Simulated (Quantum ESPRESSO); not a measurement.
**S K-edge XANES of CuS (Fm-3m)**

Aim: the near-edge shape at the S K edge of CuS (Fm-3m), and what the core hole does to it.

Calculated with Quantum ESPRESSO 7.5; X-ray absorption near-edge structure, plane-wave PAW LDA, one-electron final states by a Lanczos continued fraction.

### Step 1. Set-up

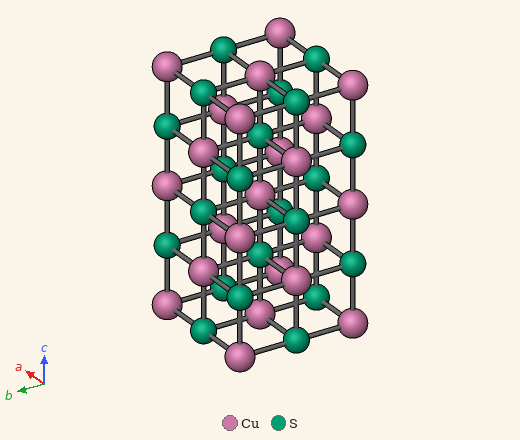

The cell as given, from a free direction (copper pink, sulfur teal). 1×1×2 cells are drawn. This picture shows the conventional cell, with its axes. Some periodic images of atoms are drawn too.

As a file:

```cif
data_structure
_symmetry_space_group_name_H-M 'Fm-3m'
_symmetry_Int_Tables_number 225
_cell_length_a 4.8798
_cell_length_b 4.8798
_cell_length_c 4.8798
_cell_angle_alpha 90.000
_cell_angle_beta 90.000
_cell_angle_gamma 90.000
_cell_volume 116.20
loop_
_atom_site_label
_atom_site_type_symbol
_atom_site_symmetry_multiplicity
_atom_site_Wyckoff_symbol
_atom_site_fract_x
_atom_site_fract_y
_atom_site_fract_z
_atom_site_occupancy
Cu1 Cu 4 a 0.00000 0.00000 0.00000 1
S1 S 4 b 0.50000 0.00000 0.00000 1
```

### Step 2. Ground state of the crystal

The ground state comes first: it tells whether the system has a gap, which decides how the excited electron is treated.

The PAW data sets are made with ld1.x, with reconstruction data.

Input file scf.in:

```
&control
   calculation='scf', prefix='x', pseudo_dir='../pp', outdir='tmp', tprnfor=.true.
/
&system
   ibrav=0, nat=2, ntyp=2, nbnd=13
   ecutwfc=46, ecutrho=260
   occupations='smearing', smearing='mv', degauss=0.015
/
&electrons
   conv_thr=2.0e-08, electron_maxstep=120
   mixing_beta=0.5
/
ATOMIC_SPECIES
Cu 1.0 Cu.lda-dn-kjpaw.UPF
S3 1.0 S.lda-nl-kjpaw.UPF
CELL_PARAMETERS angstrom
  0.00000000 2.43990300 2.43990300
  2.43990300 0.00000000 2.43990300
  2.43990300 2.43990300 0.00000000
ATOMIC_POSITIONS crystal
Cu   0.00000000 0.00000000 0.00000000
S3   0.50000000 0.50000000 0.50000000
K_POINTS automatic
9 9 9 0 0 0
```

Launch:

```bash
OMP_NUM_THREADS=1 mpirun --oversubscribe --bind-to none -np 4 pw.x -nk 4 -in scf.in > scf.out
```

What it wrote:

```text
     [... banner and references ...]
using ibrav=0 with symmetry is DISCOURAGED, use correct ibrav instead

     G-vector sticks info
     --------------------

     Using Slab Decomposition

     bravais-lattice index     =            0
     lattice parameter (alat)  =       6.5206  a.u.
     unit-cell volume          =     196.0398 (a.u.)^3
     number of atoms/cell      =            2
     number of atomic types    =            2
     number of electrons       =        17.00
     number of Kohn-Sham states=           13
     kinetic-energy cutoff     =      46.0000  Ry
     charge density cutoff     =     260.0000  Ry
     scf convergence threshold =      2.0E-08
     mixing beta               =       0.5000
     number of iterations used =            8  plain     mixing
     Exchange-correlation= SLA  PZ   NOGX NOGC
                           (   1   1   0   0   0   0   0)

     celldm(1)=   6.520583  celldm(2)=   0.000000  celldm(3)=   0.000000
     celldm(4)=   0.000000  celldm(5)=   0.000000  celldm(6)=   0.000000

     crystal axes: (cart. coord. in units of alat)
               a(1) = (   0.000000   0.707107   0.707107 )
               a(2) = (   0.707107   0.000000   0.707107 )
               a(3) = (   0.707107   0.707107   0.000000 )

     reciprocal axes: (cart. coord. in units 2 pi/alat)
               b(1) = ( -0.707107  0.707107  0.707107 )
               b(2) = (  0.707107 -0.707107  0.707107 )
               b(3) = (  0.707107  0.707107 -0.707107 )

     PseudoPot. #1 for Cu:     Pseudo is Projector augmented-wave + core cor, Zval = 11.0

     ../pp/S.lda-nl-kjpaw.UPF
     Pseudo is Projector augmented-wave + core cor, Zval =  6.0
     Shape of augmentation charge: PSQ
     Using radial grid of 1151 points,  4 beta functions with:
                l(1) =   0
                l(2) =   0
                l(3) =   1
                l(4) =   1
     Q(r) pseudized with 0 coefficients

     atomic species   valence    mass     pseudopotential
     Cu               11.00     1.00000     Cu( 1.00)
     S3                6.00     1.00000     S ( 1.00)

     48 Sym. Ops., with inversion, found

   Cartesian axes

     site n.     atom                  positions (alat units)
         1        Cu     tau(   1) = (   0.0000000   0.0000000   0.0000000  )
         2        S3     tau(   2) = (   0.7071068   0.7071068   0.7071068  )

     number of k points=    35  Marzari-Vanderbilt smearing, width (Ry)=  0.0150
                       cart. coord. in units 2pi/alat
        k(    1) = (   0.0000000   0.0000000   0.0000000), wk =   0.0027435
        k(    2) = (   0.0785674   0.0785674  -0.0785674), wk =   0.0219479
        k(    3) = (   0.1571348   0.1571348  -0.1571348), wk =   0.0219479
        k(    4) = (   0.2357023   0.2357023  -0.2357023), wk =   0.0219479
        k(    5) = (   0.3142697   0.3142697  -0.3142697), wk =   0.0219479
[...]
k(   33) = (  -0.0785674  -0.5499719   0.7071068), wk =   0.0658436
        k(   34) = (  -0.0000000  -0.4714045   0.6285394), wk =   0.0658436
        k(   35) = (  -0.0785674  -0.3928371   0.7071068), wk =   0.0658436

     Dense  grid:    13851 G-vectors     FFT dimensions: (  36,  36,  36)

     Smooth grid:     8363 G-vectors     FFT dimensions: (  30,  30,  30)

     Initial potential from superposition of free atoms

     starting charge      16.9998, renormalised to      17.0000
     Starting wfcs are   13 randomized atomic wfcs
     Checking if some PAW data can be deallocated...

     per-process dynamical memory:    19.8 Mb

     Self-consistent Calculation

     iteration #  1     ecut=    46.00 Ry     beta= 0.50
     Davidson diagonalization with overlap
     ethr =  1.00E-02,  avg # of iterations =  4.6

     Threshold (ethr) on eigenvalues was too large:
     Diagonalizing with lowered threshold

     Davidson diagonalization with overlap
[...]
iteration #  3     ecut=    46.00 Ry     beta= 0.50
     Davidson diagonalization with overlap
     ethr =  5.52E-04,  avg # of iterations =  2.0

     total energy              =    -271.81389166 Ry
     estimated scf accuracy    <       0.00105805 Ry

     iteration #  4     ecut=    46.00 Ry     beta= 0.50
     Davidson diagonalization with overlap
     ethr =  6.22E-06,  avg # of iterations =  3.9

     total energy              =    -271.81413958 Ry
     estimated scf accuracy    <       0.00037226 Ry

     iteration #  5     ecut=    46.00 Ry     beta= 0.50
     Davidson diagonalization with overlap
     ethr =  2.19E-06,  avg # of iterations =  1.7

     total energy              =    -271.81418787 Ry
     estimated scf accuracy    <       0.00000127 Ry

     iteration #  6     ecut=    46.00 Ry     beta= 0.50
     Davidson diagonalization with overlap
     ethr =  7.47E-09,  avg # of iterations =  4.5

     total energy              =    -271.81419048 Ry
     estimated scf accuracy    <       0.00000099 Ry

     iteration #  7     ecut=    46.00 Ry     beta= 0.50
     Davidson diagonalization with overlap
     ethr =  5.82E-09,  avg # of iterations =  1.4

     End of self-consistent calculation

          k = 0.0000 0.0000 0.0000 (  1037 PWs)   bands (ev):

    -5.2715   6.4802   6.4802   6.5436   6.5436   6.5436   8.6978   8.6978
     8.6978  13.0570  19.1281  19.1281  19.1281

          k = 0.0786 0.0786-0.0786 (  1007 PWs)   bands (ev):

    -5.1086   6.2462   6.2462   6.3146   6.5842   6.5842   7.9571   8.9788
     8.9788  13.8805  18.3024  19.1048  19.1048

          k = 0.1571 0.1571-0.1571 (  1019 PWs)   bands (ev):

    -4.6470   5.1560   5.7867   5.7867   6.7089   6.7089   7.3327   9.5517
     9.5517  14.7057  17.8698  17.9998  17.9999

          k = 0.2357 0.2357-0.2357 (  1044 PWs)   bands (ev):

    -3.9942   3.5622   5.3913   5.3913   6.8578   6.8578   7.2590  10.1179
    10.1179  14.2634  16.6342  16.6342  18.8032

          k = 0.3143 0.3143-0.3143 (  1038 PWs)   bands (ev):

    -3.4353   2.4590   5.1740   5.1740   6.9592   6.9592   7.2869  10.4904
    10.4904  13.7641  15.8149  15.8149  19.3938

          k = 0.1571 0.0000-0.0000 (  1006 PWs)   bands (ev):

[...]
k =-0.2357-0.3928 0.3928 (  1040 PWs)   bands (ev):

[...]
k =-0.1571-0.3143 0.3143 (  1038 PWs)   bands (ev):

[...]
k =-0.0786-0.2357 0.2357 (  1035 PWs)   bands (ev):

[...]
k =-0.0000-0.1571 0.1571 (  1007 PWs)   bands (ev):

[...]
k =-0.1571-0.4714 0.4714 (  1032 PWs)   bands (ev):

[...]
k = 0.3143 0.1571-0.0000 (  1030 PWs)   bands (ev):

[...]
k = 0.3928 0.2357-0.0786 (  1028 PWs)   bands (ev):

[...]
k = 0.4714 0.1571-0.0000 (  1032 PWs)   bands (ev):

[...]
k =-0.0786-0.5500 0.7071 (  1039 PWs)   bands (ev):

    -3.0616   3.7057   5.4472   5.5096   6.8790   7.0600   7.2432   7.2796
     7.7001  11.9368  16.1807  20.0877  21.5472

          k =-0.0000-0.4714 0.6285 (  1041 PWs)   bands (ev):

    -2.9472   3.9959   4.4878   5.3208   6.9102   7.0660   7.2200   7.4329
     7.8476  13.0246  16.9325  19.1290  19.8921

          k =-0.0786-0.3928 0.7071 (  1033 PWs)   bands (ev):

    -2.9496   3.9689   4.6286   4.9420   7.0317   7.0813   7.2847   7.3670
     7.8195  14.2760  17.2042  17.7340  19.2094

     the Fermi energy is     9.5075 ev

!    total energy              =    -271.81419064 Ry
     total all-electron energy =     -4100.889012 Ry
     estimated scf accuracy    <          3.2E-09 Ry
     smearing contrib. (-TS)   =      -0.00011967 Ry
     internal energy E=F+TS    =    -271.81407097 Ry

     The total energy is F=E-TS. E is the sum of the following terms:
     one-electron contribution =     -39.31254683 Ry
     hartree contribution      =      39.11301167 Ry
     xc contribution           =     -48.91485097 Ry
     ewald contribution        =     -93.65812271 Ry
     one-center paw contrib.   =    -129.04156213 Ry

     convergence has been achieved in   7 iterations

     Forces acting on atoms (cartesian axes, Ry/au):

     atom    1 type  1   force =    -0.00000000    0.00000000   -0.00000000
     atom    2 type  2   force =    -0.00000000   -0.00000000    0.00000000

     Total force =     0.000000     Total SCF correction =     0.000000

     XML data file, charge density, pseudopotentials, collected wavefunctions

=------------------------------------------------------------------------------=
   JOB DONE.
=------------------------------------------------------------------------------=
```

Wall time 2.7 s (4 MPI ranks of Arm Neoverse V2, shared host); peak memory 0.06 GiB.

Absorbing atoms carry a label of their own (element plus a letter or digit), as the spectrum program needs them as separate species.

The mesh shows no gap, so the system is treated as a metal and the core electron is put at the Fermi level (neutral cell).

### Step 3. Spectrum without a core hole, S atom 2

Without a hole the spectrum is the empty density of states of the right symmetry on the absorber, weighted by matrix elements. It needs only the small cell and serves as the baseline.

The absorber has 6 Cu at 2.44 Å (octahedral, site symmetry m-3m).

Input file xspectra.in:

```
&input_xspectra
   calculation='xanes_dipole', edge='K'
   prefix='x', outdir='tmp', xiabs=2, xe0=9.5075
   xonly_plot=.false., x_save_file='xanes.sav'
   xniter=3000, xcheck_conv=20, xerror=0.005
   xcoordcrys=.false., xepsilon(1)=1, xepsilon(2)=0, xepsilon(3)=0
/
&plot
   xnepoint=413, xemin=-10, xemax=45, terminator=.true., cut_occ_states=.true.
   xgamma=0.4
/
&pseudos
   filecore='../S.wfc'
/
&cut_occ
   cut_desmooth=0.1, cut_stepl=0.05, cut_stepu=0.05, cut_ierror=1e-5
/
10 10 10 0 0 0
```

Launch:

```bash
OMP_NUM_THREADS=1 mpirun --oversubscribe --bind-to none -np 4 xspectra.x -nk 4 -in xspectra.in > xspectra.out
```

What it wrote:

```text
     [... banner and references ...]
Reading input_file

     calculation: xanes_dipole

     xepsilon  [cartesian coordinates]:   1.000000   0.000000   0.000000

     xonly_plot: FALSE
        => complete calculation: Lanczos + spectrum plot

     filecore (core-wavefunction file): ../S.wfc

     main plot parameters:
        cut_occ_states: TRUE
        gamma_mode:  constant
        -> using xgamma [eV]:  0.40
        xemin [eV]: -10.00
        xemax [eV]:  45.00
        xnepoint:  413
        xe0 [eV]:   9.507500 (energy zero read in input file)

[...]
Results of STEP 1 successfully written in x_save_file
     x_save_file name:
     ->  xanes.sav
     x_save_file version:  2

     ... End STEP 1 ...

     ... Begin STEP 2 ...

     The spectrum is calculated using the following parameters:
        xe0 [eV]:    9.5075
        the occupied states are elimintate from the spectrum
        xemin [eV]: -10.00
        xemax [eV]:  45.00
        xnepoint:  413
        constant broadening parameter [eV]:    0.400
        Core level energy [eV]:  -2472.
         (from electron binding energy of neutral atoms in X-ray data booklet)

     Cross-section successfully written in xanes.dat

     ... End STEP 2 ...

                                END JOB XSpectra
```

The job ended after 24 s (4 MPI ranks; peak memory 0.1 GiB).

The S K spectrum, S atom 2, no core hole (energy from the energy zero of the input (xe0, at the border of filled and empty states); intensity scaled to a mean of 1 over the first 20 eV; the points at xe0, where the cut of filled states can leave a spike, are interpolated):

```csv
E (eV),intensity
-2.0,0.09
-0.5,0.47
1.0,1.21
2.5,0.30
4.0,0.55
5.5,0.85
7.0,1.21
8.5,1.48
10.0,2.18
11.5,0.97
13.0,0.98
14.5,0.76
16.0,0.68
17.5,0.84
19.0,0.84
20.5,0.91
22.0,0.73
23.5,0.67
25.0,0.49
26.5,0.89
28.0,0.75
29.5,0.80
31.0,0.74
```

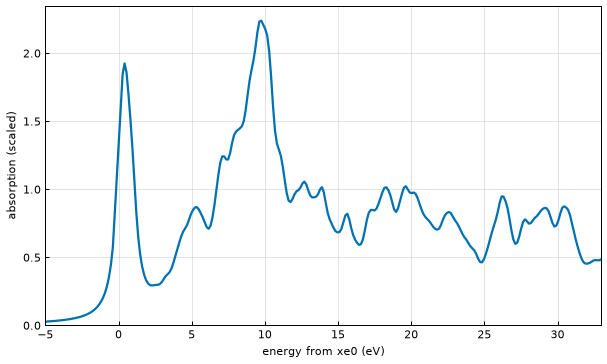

The S K edge, S atom 2, no core hole: main maxima at 0.4, 9.8 and 12.7 eV.

Main maxima below 24 eV (height): 0.4 eV (1.92), 9.8 eV (2.24), 12.7 eV (1.06), 13.9 eV (1.02), 18.3 eV (1.01) and 19.6 eV (1.02). A K edge sees empty p states on the absorber.

### Step 4. Another broadening

The final state's lifetime shortens with energy, so measured features broaden above the edge; the saved Lanczos coefficients are redrawn with a width that grows.

Input file xspectra_plot.in:

```
&input_xspectra
   calculation='xanes_dipole', edge='K'
   prefix='x', outdir='tmp', xiabs=2, xe0=9.5075
   xonly_plot=.true., x_save_file='xanes.sav'
   xniter=3000, xcheck_conv=20, xerror=0.005
   xcoordcrys=.false., xepsilon(1)=1, xepsilon(2)=0, xepsilon(3)=0
/
&plot
   xnepoint=413, xemin=-10, xemax=45, terminator=.true., cut_occ_states=.true.
   gamma_mode='variable', gamma_energy(1)=4, gamma_energy(2)=25, gamma_value(1)=0.3, gamma_value(2)=2.5
/
&pseudos
   filecore='../S.wfc'
/
&cut_occ
   cut_desmooth=0.1, cut_stepl=0.05, cut_stepu=0.05, cut_ierror=1e-5
/
10 10 10 0 0 0
```

Launch:

```bash
OMP_NUM_THREADS=1 xspectra.x -in xspectra_plot.in > xspectra_plot.out
```

What it wrote:

```text
     [... banner and references ...]
Reading input_file
     -------------------------------------------------------------------------

     calculation: xanes_dipole

     xonly_plot: TRUE
        => only the spectrum plot

     main plot parameters:
        cut_occ_states: TRUE
        gamma_mode:  variable
        -> first, constant up to point ( 4.00, 0.30) [eV]
        -> then, linear up to point (25.00, 2.50) [eV]
        -> finally, constant up to xemax
        xemin [eV]: -10.00
        xemax [eV]:  45.00
        xnepoint:  413
[...]
xemin [eV]: -10.00
        xemax [eV]:  45.00
        xnepoint:  413
        energy-dependent broadening parameter:
         -> first, constant up to point ( 4.00, 0.30) [eV]
         -> then, linear up to point (25.00, 2.50) [eV]
         -> finally, constant up to xemax
        Core level energy [eV]:  -2472.
         (from electron binding energy of neutral atoms in X-ray data booklet)

     Cross-section successfully written in xanes.dat

     -------------------------------------------------------------------------
                                END JOB XSpectra
     -------------------------------------------------------------------------
[key lines of the parts left out:]
Fermi level [eV]:   9.8557
```

The job ended after 7.1 s (1 MPI rank; peak memory 0.1 GiB).

With a Lorentzian half width 0.3 eV up to 4 eV, rising linearly to 2.5 eV at 25 eV, the maxima are 0.4 eV (2.30), 5.2 eV (0.88), 9.6 eV (1.81) and 18.8 eV (0.87).

### Step 5. Supercell without a hole, the energy reference

The photon energy needs a difference of total energies, so the cell and mesh of the coming hole run are first run without a hole.

Input file scf.in:

```
&control
   calculation='scf', prefix='x', pseudo_dir='../pp', outdir='tmp', tprnfor=.true.
/
&system
   ibrav=0, nat=12, ntyp=2, nbnd=63
   ecutwfc=46, ecutrho=260
   occupations='smearing', smearing='mv', degauss=0.015
/
&electrons
   conv_thr=1.2e-07, electron_maxstep=120
   mixing_beta=0.5
/
ATOMIC_SPECIES
Cu 1.0 Cu.lda-dn-kjpaw.UPF
S 1.0 S.lda-nl-kjpaw.UPF
CELL_PARAMETERS angstrom
  2.43990300 4.87980600 2.43990300
  4.87980600 -2.43990300 -2.43990300
  -2.43990300 4.87980600 -2.43990300
ATOMIC_POSITIONS crystal
Cu   0.00000000 0.00000000 0.00000000
Cu   0.50000000 0.33333333 0.16666667
Cu   0.00000000 0.66666667 0.33333333
Cu   0.00000000 0.33333333 0.66666667
Cu   0.50000000 0.66666667 0.83333333
Cu   0.50000000 0.00000000 0.50000000
S    0.75000000 0.00000000 0.75000000
S    0.25000000 0.33333333 0.91666667
S    0.75000000 0.66666667 0.08333333
S    0.75000000 0.33333333 0.41666667
S    0.25000000 0.66666667 0.58333333
S    0.25000000 0.00000000 0.25000000
K_POINTS automatic
5 5 5 0 0 0
```

Launch:

```bash
OMP_NUM_THREADS=1 mpirun --oversubscribe --bind-to none -np 4 pw.x -nk 4 -in scf.in > scf.out
```

What it wrote:

```text
     [... banner and references ...]
[banner, memory and clock lines left out]
Found identity + (  0.5000  0.3333  0.1667) symmetry
     This is a supercell, fractional translations are disabled
     using ibrav=0 with symmetry is DISCOURAGED, use correct ibrav instead

     G-vector sticks info

     bravais-lattice index     =            0
     lattice parameter (alat)  =      11.2940  a.u.
     unit-cell volume          =    1176.2389 (a.u.)^3
[...]
atom    3 type  1   force =    -0.00003923    0.00000000    0.00003923
[...]
atom   11 type  2   force =     0.00000267   -0.00000006   -0.00000020
     atom   12 type  2   force =    -0.00000051    0.00000211   -0.00000051

     Total force =     0.000092     Total SCF correction =     0.000204
     SCF correction compared to forces is large: reduce conv_thr to get better values

     XML data file, charge density, pseudopotentials, collected wavefunctions
[key lines of the parts left out:]
!    total energy              =   -1630.88447931 Ry
the Fermi energy is     9.4568 ev
convergence has been achieved in  12 iterations
```

Elapsed: 1.8 min, on 4 MPI ranks; peak memory 0.24 GiB; 7.3 min of CPU time.

Reference energy: -334772.616 eV with the cores included.

(Continued in part 2 of 3.)

[Banner, clock and machine lines of the logs are left out without a mark of their own.]

[Logs are printed without paths, hosts, clocks, repeated set-up lines and the standing remarks that a program may print on its own settings, such as how far it seeks lower states.]

[Hosts, paths, dates, database ids (printed as entryN), source tags and the programs' standing remarks are cut or masked in the printed files.]

[Lists of maxima count a maximum above −3 eV only where it reaches 4 % of the highest in the window and stands out from its surroundings by 2 % of it (1.5 % where it reaches 55 %); shoulders and weaker maxima are passed over, and of the rest the first, up to two pre-edge ones and the few strongest are named.]
